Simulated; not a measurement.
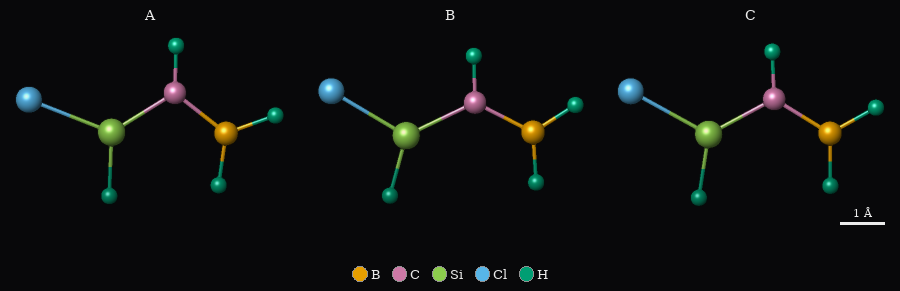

3 geometries from one relaxation of CH4BClSi, in shuffled order. Style: ball-and-stick. Shown face on.

The run prepares the start of a later molecular dynamics calculation, from a guessed geometry.

The calculation used RKS PBE-D4/def2-SVP. Settings: no spin polarisation; force threshold 0.02 eV/Å; at most 40 steps.

> Put them in the order of the run, from the start to the converged end.

B, C, A. They are steps 0, 2, 7, at +23.1 kJ/mol, +4.86 kJ/mol relative to the last. Over 6 accepted moves (7 points after the start) the energy falls by 23.1 kJ/mol. The largest force component goes from 1.7 to 0.013 eV/Å. The line search rejected the trial step at point 5 of the run, counted from 0. The largest move after the best rigid fit is that of an H atom, 0.45 Å. Largest moves by element: H 0.45 Å, C 0.22 Å, Cl 0.20 Å, B 0.16 Å, Si 0.15 Å. Some distances before and after: B–H 1.173 → 1.219 Å, C–Si 1.775 → 1.732 Å, Cl–Si 2.021 → 2.063 Å, H–Si 1.452 → 1.489 Å. Among the angles between lasting bonds that change: B–C–Si 127.1° → 109.7°, Si–C–H 114.3° → 123.7°, B–C–H 118.6° → 126.7°. The run took 48 s on 1 thread of Intel(R) Xeon(R) Processor @ 2.50GHz (Skylake/Cascade Lake), with other jobs on the host, peak memory 0.14 GiB.
